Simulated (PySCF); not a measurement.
# CH$_{8}$B$_{2}$GaN: what the fields show

```xyz
13

B     1.0626   -1.0006    1.5688
N     0.3796   -0.3187    0.5322
Ga    1.4688    0.4004   -0.8696
B    -1.0302   -0.1196    0.4920
C    -1.6240    0.5088   -0.8361
H     2.2382   -1.1102    1.4763
H     0.4799   -1.4499    2.4801
H     1.1759    1.8057   -1.5149
H     2.7862   -0.3731   -1.2311
H    -1.7026   -0.3984    1.4117
H    -1.4558    1.5905   -0.8250
H    -1.0935    0.1182   -1.7187
H    -2.6893    0.3474   -0.9835
```

Geometry: GFN2-xTB.

These are results of CAM-B3LYP/def2-SVPD, SCF density, gas phase in PySCF, not measurements.

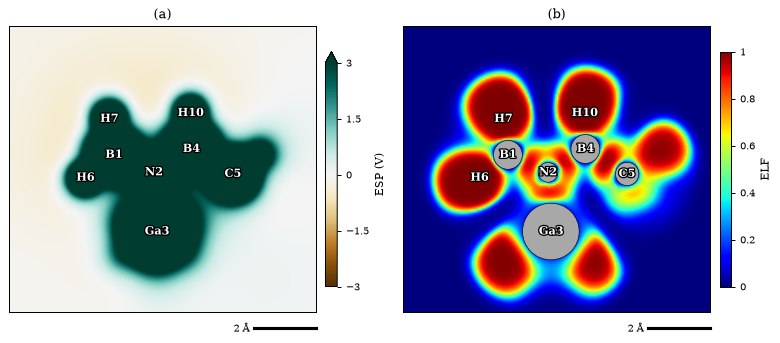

Figure 1. (a) electrostatic potential; (b) ELF on the plane of atoms B1, N2 and Ga3. Grey discs cover the atomic cores in the ELF map.

Question: What do the fields say about this system?

Answer: The plane passes through B, N, Ga, C and H nuclei.
B–N (1.42 Å): the ELF peaks at about 0.95 between the atoms: a polar covalent bond.
C–B (1.58 Å): the ELF peaks at about 1 between the atoms: a covalent bond.
Ga–N (1.92 Å): the ELF peaks at about 0.90 in the valence shell of N, 0.6 Å from its nucleus, and is about 0.40 at the midpoint.
B–H (1.17 Å): the ELF climbs to about 1 towards the hydrogen, as it does in any bond to H; an ordinary covalent bond to hydrogen.
In this plane, outside the dense part of the molecule, the potential is most negative (−0.5 V) near H7.

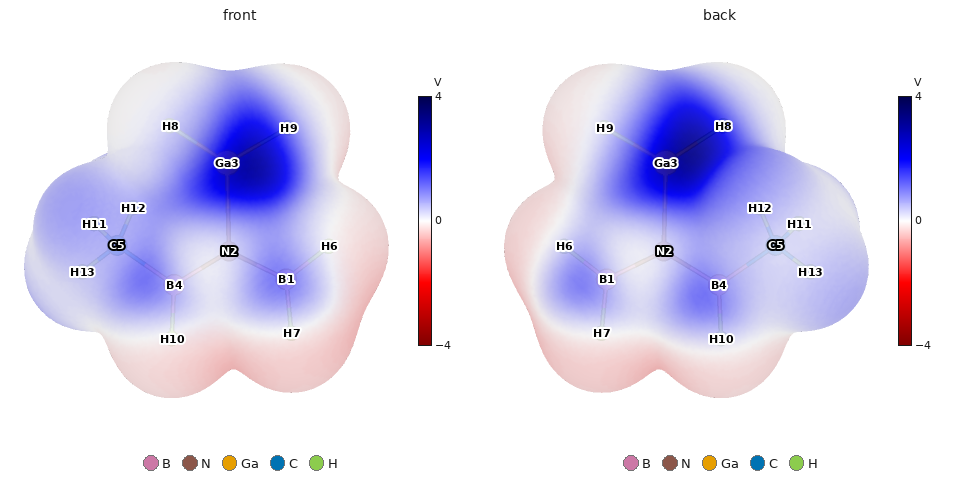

Figure 2. The electrostatic potential painted on the density surface at 0.002 e/bohr³, seen from the front and from behind; the colour scale runs from red (negative) to blue (positive).

Question: Which sites attract a positive test charge, and which a negative one?

Answer: A positive charge is drawn to the negative regions and a negative charge to the positive ones. The most negative region (about −0.5 V) lies over H7 and H10, the most positive (about +3.1 V) over Ga3.

Time and hardware: the TDDFT CAM-B3LYP/def2-SVPD run behind this (13 atoms in its input) needed 36 s of wall time on one thread of Arm Neoverse V2, with a peak memory of 0.83 GiB. The host was shared with other jobs, which can slow a run.
